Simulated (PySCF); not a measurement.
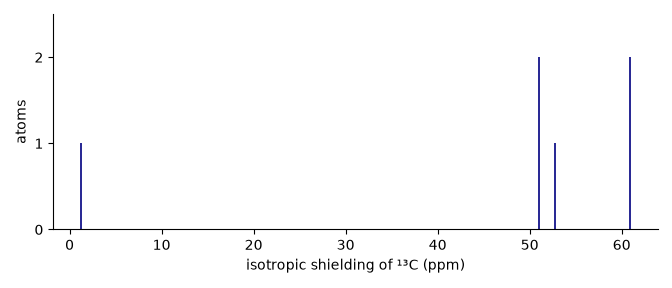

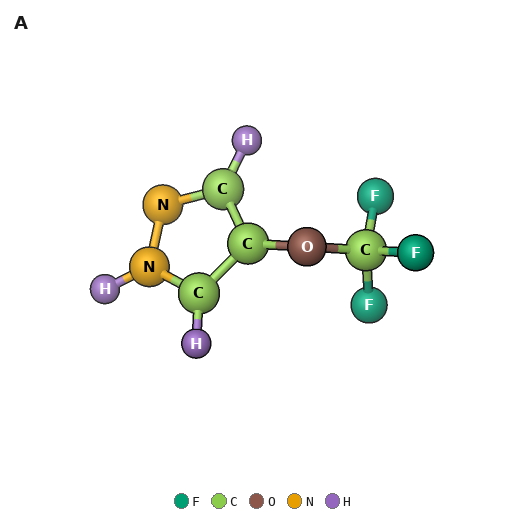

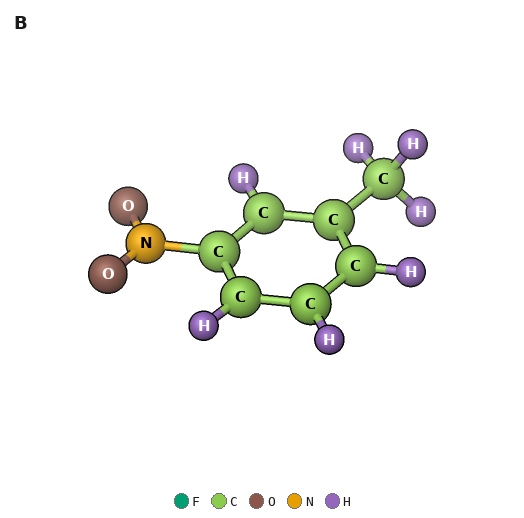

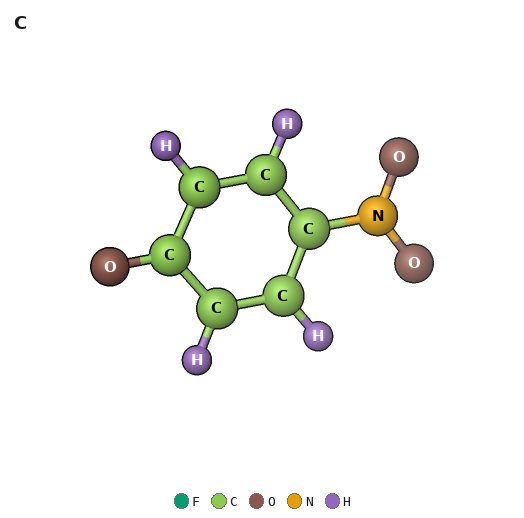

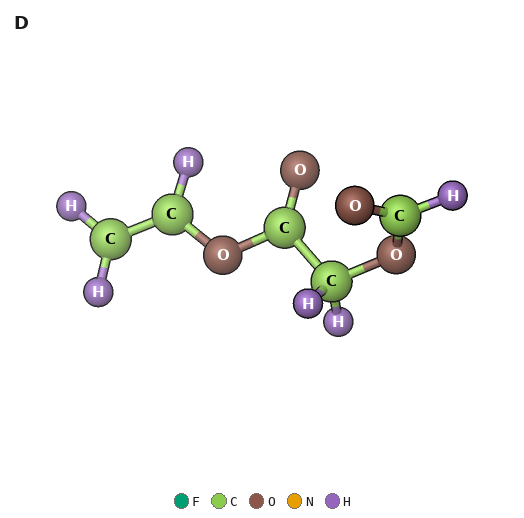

The sticks are computed shieldings of one of the molecules, for one fixed geometry (PBE0-D3(BJ)/def2-SVP) without averaging over rotations. Low shielding means a high chemical shift. Method: GIAO PBE0/pcSseg-1 NMR shielding, non-relativistic, IEF-PCM acetonitrile (PySCF 2.14.0).

### Which molecule gives this pattern?

C, `O=[N+]([O-])c1ccc([O-])cc1`. Its 6 C atoms give lines at 1.2, 51.1 (2 atoms), 52.7, 60.9 (2 atoms) ppm.

Timing: 4 timed runs behind this (PBE0/pcSseg-1 NMR shielding; inputs of 13 to 17 atoms) needed 24 to 29 s of wall time each, on one thread of Arm Neoverse V1 or Arm Neoverse V2. The hosts were shared, so the times are rough.
